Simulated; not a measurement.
# Al3CrB: what a guessed cell relaxes into

Where does this trial cell of Al3CrB go when cell and atoms are let free?

Computed with an electronic-structure code (DFT PBE, scalar-relativistic, plane waves, PAW, unless a step's input says otherwise).

### Step 1. Starting point

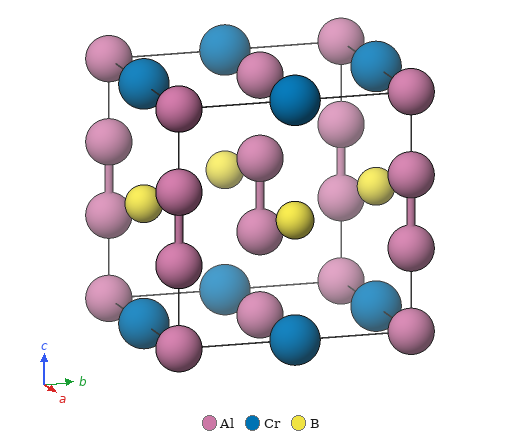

Start, viewed slightly off an axis; aluminium pink, chromium blue, boron yellow. Atoms on the faces are drawn again on the opposite ones. The cell drawn here is the conventional one.

Coordinates:

```cif
data_structure
_symmetry_space_group_name_H-M 'P 1'
_symmetry_Int_Tables_number 1
_cell_length_a 3.7745
_cell_length_b 3.7745
_cell_length_c 5.5691
_cell_angle_alpha 90.000
_cell_angle_beta 90.000
_cell_angle_gamma 93.869
_cell_volume 79.16
loop_
_atom_site_label
_atom_site_type_symbol
_atom_site_fract_x
_atom_site_fract_y
_atom_site_fract_z
_atom_site_occupancy
Al1 Al 0.00000 0.00000 0.34704 1
Al2 Al 0.00000 0.00000 0.65296 1
Al3 Al 0.00000 0.00000 0.00000 1
Cr1 Cr 0.50000 0.50000 0.00000 1
B1 B 0.50000 0.50000 0.50000 1
```

A structure generator made this guess: random cell by space group and Wyckoff sites (Cmmm, No. 65). Its size is a rough estimate.

### Step 2. The guess as it stands, on a coarse mesh

input.yaml reads:

```yaml
crystal:
  lattice:
    - [2.57732627, -2.75751054, 0.0]
    - [2.57732627, 2.75751054, 0.0]
    - [0.0, 0.0, 5.5690975]
  atoms:
    - { symbol: Al, position: [0.0, 0.0, 0.34704422] }
    - { symbol: Al, position: [0.0, 0.0, 0.65295578] }
    - { symbol: Al, position: [0.0, 0.0, 0.0] }
    - { symbol: Cr, position: [0.5, 0.5, 0.0], spin: 3.0 }
    - { symbol: B, position: [0.5, 0.5, 0.5] }
basis:
  ecutwfc: 420
kpoints:
  mp_grid: { grid: [4, 4, 4] }
hamiltonian:
  xc: pbe
scf:
  occupations: { method: gaussian, width: 0.1 }
  lower_state_search: "off"
output:
  forces: true
  stress: true
  eigenvalues: true
  populations: true
magnetization:
  spin_polarized: true
```

Command:

```bash
dft run input.yaml --threads 1 --pin off --max-ram 2560MiB --backend cpu --events-out ev --progress --plain --runs-dir out
```

What it wrote:

```text
Warning: RAYON_NUM_THREADS=1 ignored (pool sized by the plan → 1); use --threads N
Engine: dft, x86_64-unknown-linux-gnu
Pseudopotentials: kind: paw
Pseudopotential: Al, paw, valence charge 3, recommended cutoff 420 eV (normal), Al.paw
Pseudopotential: Cr, paw, valence charge 14, recommended cutoff 420 eV (normal), Cr.paw
Pseudopotential: B, paw, valence charge 3, recommended cutoff 420 eV (normal), B.paw
Functional definition: PBE
  parameter kappa = 0.804
  parameter beta = 0.06672455060314922
  exchange = pbe_x(kappa = kappa, mu = beta*pi^2/3)
  correlation = pbe_c(beta = beta)
Crystal: 5 atoms, lattice volume = 79.159 Å³
Basis set: ecut = 420 eV, 1555 PW (Γ), exchange–correlation on 54×54×80 points (8 copies of the dense FFT grid, shifted against one another)
Bands: 20, of which v1, the nominal top of the filled ones, is band 13 counted from 1 (12 counted from 0)
Symmetry: 8 space group operations
Space group: Cmmm (ITA 65), of the structure as read, at distance tolerance 4.3e-5 Å
Magnetic group: BNS 65.481 (UNI 579), of the structure as read, at distance tolerance 4.3e-5 Å
k-points: 21 of 64
Non-local potential: Al, projectors of the file, l = 0: 2, l = 1: 2, l = 2: 1
Non-local potential: Cr, projectors of the file, l = 0: 3, l = 1: 2, l = 2: 3, l = 3: 1
Non-local potential: B, projectors of the file, l = 0: 2, l = 1: 2, l = 2: 1
PAW form: soft (Blöchl's): semilocal exchange-correlation on the pseudo side does not see the compensation charge
PAW one-centre angular grid: Al, 110 points (default); XC on 64 Gauss nodes
PAW one-centre angular grid: Cr, 590 points (default); XC on 64 Gauss nodes
PAW one-centre angular grid: B, 110 points (default); XC on 64 Gauss nodes
Initial density: superposition of atomic densities (chi_scale 0.1, normalization cell)
Starting moments: Σ|m| = 3 μB on 1 of 5 sites
Initial wavefunctions: pseudopotential atomic-orbital guess
Functional: x = pbe(κ = 0.804, μ = 0.2195149727645171), c = pbe(β = 0.06672455060314922)
SCF iter   1: F=—  HF=-5137.357328 eV  |F-HF|=—  |Δ(HF+E_count)|=         —  Δρ=1.93e-1 (↑1.93e-1 ↓5.85e-2)  dr2=7.86e1  dr2_m=3.89e0  M=0.462 μB ∫|m|=0.889 μB  β_m=0.30  ethr=3.10e-3  ⟨swp⟩=6.5  Hψ=4626  notcnv=0
preconditioner: auto → Kerker (q_TF=auto, 2.266 Å⁻¹)  [metal: Δε(μ)=0.004 eV  Ē_g=6.618 eV  σ=0.100 eV  W_gap=0.02  n_scr=16 (ndim 8)  ℏωp=17.7 eV  f_vac=0.000  D(μ)=3.18/eV (n_scr^D=28)]
spin=Collinear: Kerker preconditioning applied to the charge; magnetization (m = ρ↑ − ρ↓) channel mixes plain (no charge-response kernel on spin).
SCF iter   2: F=—  HF=-5134.957747 eV  |F-HF|=—  |Δ(HF+E_count)|=    2.40e0  Δρ=1.24e-1 (↑1.24e-1 ↓9.98e-2)  dr2=4.99e1  dr2_m=1.58e-1  M=2.497 μB ∫|m|=2.841 μB  β_m=0.30  ethr=3.10e-3  ⟨swp⟩=4.0  Hψ=2519  notcnv=0  defer=79
SCF iter   3: F=—  HF=-5131.461461 eV  |F-HF|=—  |Δ(HF+E_count)|=    3.50e0  Δρ=1.91e-2 (↑1.61e-2 ↓1.91e-2)  dr2=1.27e0  dr2_m=1.92e-2  M=2.400 μB ∫|m|=2.947 μB  β_m=0.30  ethr=3.10e-3  ⟨swp⟩=3.1  Hψ=2146  notcnv=0  defer=65
Mixer restart at iter 3: flushing history
spin-set hold released at iteration 3 (the charge has settled, or the pull on large starting moments outlasts its swing): the magnetisation degrees of freedom join the quasi-Newton model from the next iteration; the mixer history was flushed
SCF iter   4: F=—  HF=-5131.354775 eV  |F-HF|=—  |Δ(HF+E_count)|=   1.07e-1  Δρ=2.53e-2 (↑2.53e-2 ↓1.12e-2)  dr2=7.22e-1  dr2_m=1.18e-1  M=2.623 μB ∫|m|=3.229 μB  β_m=0.32  ethr=3.10e-3  ⟨swp⟩=2.1  Hψ=1340  notcnv=0  defer=62
SCF iter   5: F=—  HF=-5131.319938 eV  |F-HF|=—  |Δ(HF+E_count)|=   3.48e-2  Δρ=1.14e-2 (↑8.13e-3 ↓1.14e-2)  dr2=3.49e-1  dr2_m=9.86e-3  M=2.449 μB ∫|m|=3.107 μB  β_m=0.19  ethr=2.78e-3  ⟨swp⟩=2.0  Hψ=1118  notcnv=0  defer=64
SCF iter   6: F=—  HF=-5131.296253 eV  |F-HF|=—  |Δ(HF+E_count)|=   2.37e-2  Δρ=6.47e-3 (↑6.47e-3 ↓5.81e-3)  dr2=5.00e-2  dr2_m=1.48e-2  M=2.510 μB ∫|m|=3.256 μB  β_m=0.58  ethr=1.34e-3  ⟨swp⟩=2.0  Hψ=1209  notcnv=0  defer=66
SCF iter   7: F=—  HF=-5131.307582 eV  |F-HF|=—  |Δ(HF+E_count)|=   1.13e-2  Δρ=3.17e-3 (↑3.17e-3 ↓9.02e-4)  dr2=8.28e-3  dr2_m=2.74e-3  M=2.542 μB ∫|m|=3.421 μB  β_m=0.61  ethr=1.92e-4  ⟨swp⟩=2.3  Hψ=1415  notcnv=0  defer=66
SCF iter   8: F=—  HF=-5131.307716 eV  |F-HF|=—  |Δ(HF+E_count)|=   1.34e-4  Δρ=1.13e-3 (↑1.13e-3 ↓8.87e-4)  dr2=3.02e-4  dr2_m=6.66e-4  M=2.555 μB ∫|m|=3.434 μB  β_m=0.81  ethr=3.19e-5  ⟨swp⟩=1.4  Hψ=829  notcnv=0  defer=64
SCF iter   9: F=—  HF=-5131.308169 eV  |F-HF|=—  |Δ(HF+E_count)|=   4.53e-4  Δρ=3.19e-4 (↑3.19e-4 ↓1.67e-4)  dr2=2.40e-4  dr2_m=1.04e-5  M=2.581 μB ∫|m|=3.457 μB  β_m=0.76  ethr=1.16e-6  ⟨swp⟩=2.0  Hψ=1326  notcnv=0  defer=64
SCF iter  10: F=—  HF=-5131.308168 eV  |F-HF|=—  |Δ(HF+E_count)|=   1.44e-6  Δρ=2.57e-4 (↑2.57e-4 ↓4.97e-5)  dr2=6.57e-5  dr2_m=1.13e-5  M=2.584 μB ∫|m|=3.462 μB  β_m=0.88  ethr=9.22e-7  ⟨swp⟩=2.0  Hψ=950  notcnv=0  defer=64
SCF iter  11: F=—  HF=-5131.308173 eV  |F-HF|=—  |Δ(HF+E_count)|=   5.34e-6  Δρ=1.32e-4 (↑1.32e-4 ↓2.97e-5)  dr2=1.54e-5  dr2_m=3.37e-6  M=2.584 μB ∫|m|=3.463 μB  β_m=0.79  ethr=2.53e-7  ⟨swp⟩=1.2  Hψ=826  notcnv=0  defer=64
SCF iter  12: F=—  HF=-5131.308173 eV  |F-HF|=—  |Δ(HF+E_count)|=   1.82e-7  Δρ=2.28e-5 (↑2.28e-5 ↓1.44e-5)  dr2=3.25e-7  dr2_m=1.93e-7  M=2.585 μB ∫|m|=3.464 μB  β_m=0.90  ethr=5.92e-8  ⟨swp⟩=2.2  Hψ=995  notcnv=0  defer=64
SCF iter  13: F=—  HF=-5131.308173 eV  |F-HF|=—  |Δ(HF+E_count)|=   1.97e-7  Δρ=1.22e-5 (↑1.22e-5 ↓3.87e-6)  dr2=1.27e-7  dr2_m=3.39e-8  M=2.585 μB ∫|m|=3.464 μB  β_m=0.95  ethr=3.85e-10  ⟨swp⟩=9.0  Hψ=3841  notcnv=0
SCF iter  14: F=-5131.308173 eV  HF=-5131.308173 eV  |F-HF|=8.60e-10  |Δ(HF+E_count)|=   1.61e-8  Δρ=8.75e-7 (↑7.70e-7 ↓8.75e-7)  dr2=2.16e-9  dr2_m=1.19e-10  M=2.586 μB ∫|m|=3.465 μB  ethr=3.85e-10  ⟨swp⟩=4.0  Hψ=2727  notcnv=0
SCF 1 converged in 14 iterations: F = -5131.308173 eV  dr2 = 2.16e-9
SCF converged after 14 iterations
Magnetization: 2.5856 μB (14.2928 up, 11.7072 down)
Absolute magnetization: 3.4647 μB (∫|ρ↑−ρ↓|, with the PAW one-centre terms)
Spin contamination: 0.3549 ħ² per cell (⟨S²⟩ above its minimum at these occupations)
Per-site moments (μB) at R_I (Å): [(-0.01122987060779178, 0.7027561629070538), (-0.011229870607791775, 0.7027561629070538), (-0.03496078728953167, 0.797248277921473), (2.7432319141103827, 1.063147086375), (-0.1029427812248398, 1.1197090172869082)]
Free energy (F): -5131.308173 eV
Harris-Foulkes:  -5131.308173 eV  (|F-HF|=8.60e-10)
Internal energy: -5131.293431 eV  (E = F + TS)
E sigma→0 (E₀):  -5131.300802 eV
Entropy (-TS):   -0.014743 eV (-2.949 meV/atom)
Fermi energy:    7.566417 eV
--- Per-component energies (eV) ---
  E_band       = -256.604251
  E_kinetic    = 454.047618
  E_local      = -2297.929612  (includes V_loc(G=0)·N_el)
  E_nonlocal   = 140.074905
  E_hartree    = 1003.075301
  E_xc         = -286.962256
  E_vxc        = -297.017466  (∫ρ·V_xc dr)
  E_paw        = -2683.570520  (= ΣΔE_a)
  E_vpaw       = -261.933006  (= ΣTr[D̂ρ^β])
  E_aug_tail   = 0.000351  (compensation charges beyond the density's cutoff)
  E_ewald      = -1460.029217
  E_smearing   = -0.014743  (= −TS)
  E_closure    = -0.000000  (closes the sum)
  Σ components = -5131.308173   (vs F -5131.308173, Δ=0.00e0)
--- Forces (eV/Å), atoms counted from 1 ---
  atom   1  Al     0.00000000     0.00000000   -11.12847461
  atom   2  Al    -0.00000000    -0.00000000    11.12847461
  atom   3  Al     0.00000000    -0.00000000     0.00000000
  atom   4  Cr    -0.00000000     0.00000000     0.00000000
  atom   5  B      0.00000000     0.00000000     0.00000000
  max |Σ_I F_I| component: 1.78e-15 eV/Å
--- Stress (GPa, compression-positive) ---
      -15.488795      -0.000000      -0.000000
       -0.000000     -18.686418      -0.000000
       -0.000000      -0.000000     139.955136
  P = ⅓ Tr σ = 35.2600 GPa (352.600 kbar)
--- Band table (eV; the first three rows and the last of 42) ---
  k-point 0 ↑: bands = ["-64.8170", "-36.2037", "-36.1660", "-36.1516", "-2.4192", "1.5304", "2.7084", "5.6654", "6.1673", "6.2135", "6.5015", "6.6157", "6.6666", "6.9324", "7.7163", "9.5890", "10.0820", "10.5134", "11.7003", "12.4044"]
  k-point 1 ↑: bands = ["-64.8170", "-36.2037", "-36.1660", "-36.1516", "-2.1586", "0.2635", "4.1396", "5.6808", "5.8845", "6.3813", "6.6153", "6.6317", "7.0192", "7.0278", "7.4457", "9.3957", "9.7786", "9.8216", "11.7283", "11.9535"]
  k-point 2 ↑: bands = ["-64.8170", "-36.2037", "-36.1660", "-36.1516", "-1.6761", "-0.7127", "5.5936", "5.6964", "5.7478", "5.8697", "6.2503", "6.6192", "7.3008", "7.5651", "7.9722", "8.6709", "9.0983", "9.8866", "10.9493", "11.7625"]
  k-point 20 ↓: bands = ["-61.8929", "-33.4109", "-33.2455", "-33.2307", "1.5021", "1.5412", "2.7995", "3.7120", "3.7608", "5.1573", "5.5024", "6.4295", "7.9353", "8.9825", "9.2124", "9.3839", "9.6152", "9.9680", "13.6039", "13.8861"]
--- Löwdin populations: 5 sites ---
  site symbol       q [e]    m [muB]
     0     Al      2.8384    -0.1021
     1     Al      2.8384    -0.1021
     2     Al      3.4008    -0.2173
     3     Cr     13.3567     3.1499
     4      B      3.3892    -0.1483
  spilling = 0.006787 (of n_electrons = 26.000000)
```

Run time: 3.9 s. Hardware: 1 thread of Intel Xeon 6975P-C (Granite Rapids), shared host; peak memory 0.43 GiB.

Per atom:

```
atom  moment in the atom's sphere (μB)  Löwdin electrons
 Al1                             -0.01              2.84
 Al2                             -0.01              2.84
 Al3                             -0.03              3.40
 Cr4                              2.74             13.36
  B5                             -0.10              3.39
```

The Löwdin counts miss 0.18 of the 26 electrons, which the atomic orbitals do not span, so they are no charges.

Read-out: pressure 35.3 GPa, largest force 11.13 eV/Å, gap on this mesh none (metal). A guess like this is first relaxed loosely on the coarse mesh.

[end of part 1 of 3]
